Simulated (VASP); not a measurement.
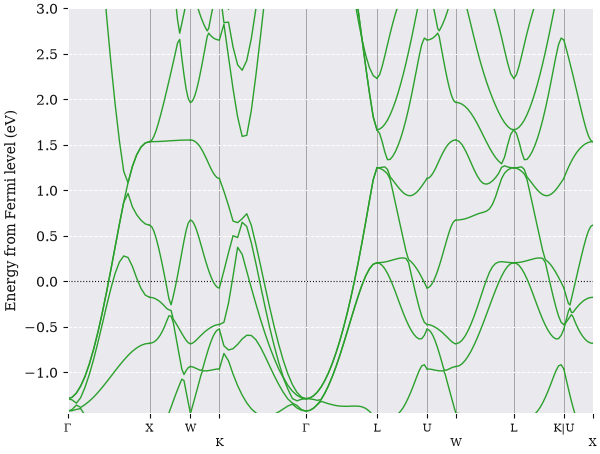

Band structure. Energies are counted from the Fermi level.

What lattice type does the k path imply?

A face-centred cubic lattice: the path Γ–X–W–K–Γ–L–U–W–L–K|U–X runs through the special points of its Brillouin zone.

The material is rocksalt YNb, space group Fm-3m, 2 atoms in the primitive cell; cubic a = 5.915 Å.

Level of theory: PBE, VASP PAW PBE potentials, release 64 (Y_sv_GW, Nb_sv_GW), no spin polarisation, no spin-orbit coupling, 8×8×8 k mesh, 600 eV cutoff, Fermi-Dirac smearing of 0.05 eV; code VASP 6.6.1.

Is there a gap at the Fermi level?

A metal: 4 bands cross the Fermi level along this path.

On which lines of the path do bands cross the Fermi level?

Bands cross the Fermi level on every line of the path.

Which levels at X lie nearest to the Fermi level?

At X the nearest levels lie 0.17 eV below and 0.62 eV above the Fermi level.

With so many states at the Fermi level a magnetic or distorted state may lie lower. The cell was built by a generator and needn't be a form met in nature.

Cost: the PBE band structure behind this (2 atoms in its input) took 1.9 min on one MPI rank of Intel Xeon Platinum 8488C (Sapphire Rapids). Launch command: `mpirun -np 1 vasp_std > vasp.out`. The host was shared, so the time is rough.
